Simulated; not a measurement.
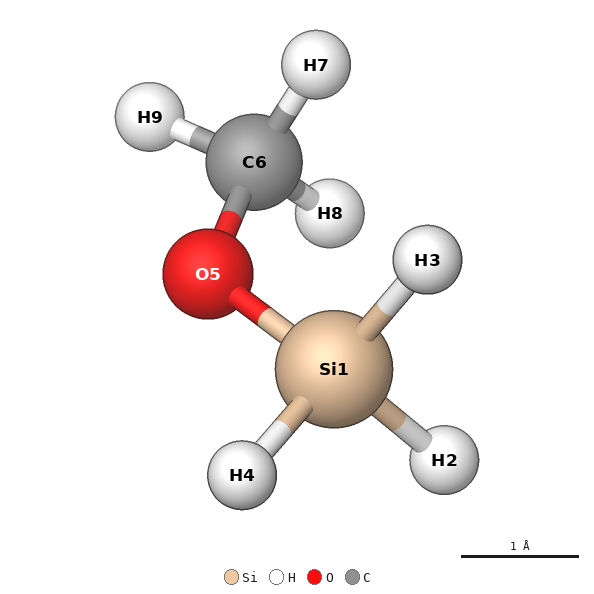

Orthographic view with a scale bar. Computed geometry: PBE0-D4/def2-TZVP optimisation.

Write Cartesian coordinates in Å in the frame of the picture: x to the right, y up, z towards the viewer, origin at the mean of the atomic positions.

```xyz
9
CH6OSi
Si   0.29  -0.88   0.93
H    1.23  -1.66   0.08
H    1.09   0.06   1.77
H   -0.50  -1.79   1.79
O   -0.79  -0.07   0.00
C   -0.40   0.89  -0.95
H    0.13   1.73  -0.48
H    0.25   0.45  -1.72
H   -1.29   1.28  -1.43
```

The PBE0-D4/def2-TZVP relaxation behind this (9 atoms in its input) took 4.9 s on 8 threads of Arm Neoverse V2. The host was shared, and the program was a development build.
